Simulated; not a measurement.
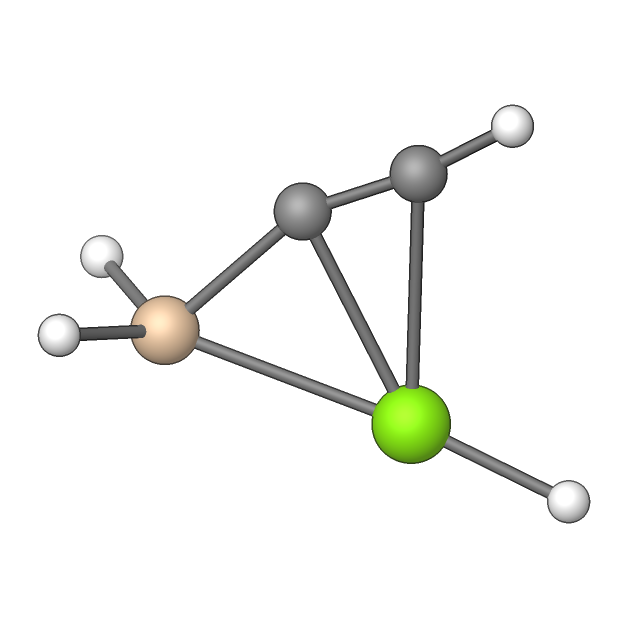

The picture shows a molecular structure as a ball-and-stick model. Colours: carbon grey, silicon light orange, magnesium green, hydrogen white.

The computed structure is the end point of a PBE0-D4/def2-TZVP optimisation. No frequency run is at hand to confirm it as a minimum.

Question: Which formula does it have?

Answer: C2H4MgSi, 8 atoms: 2 carbon, 4 hydrogen, 1 magnesium and 1 silicon.

Question: How many sets of symmetry-equivalent atoms are there?

Answer: 7: 1 C, 1 Si, 1 C, 1 Mg, 2 H, 1 H, 1 H.

Question: Give the symmetry (Schoenflies symbol).

Answer: Cs.

Question: How many bonds of each kind are drawn?

Answer: 2 Si–H, 2 C–Mg, 1 C–Si, 1 Mg–H, 1 C–C, 1 C–H, 1 Mg–Si. Sticks follow a distance rule.

The PBE0-D4/def2-TZVP run behind this (8 atoms in its input) took 34 s on 2 threads of Arm Neoverse V1. The host was shared, and the program was a development build.
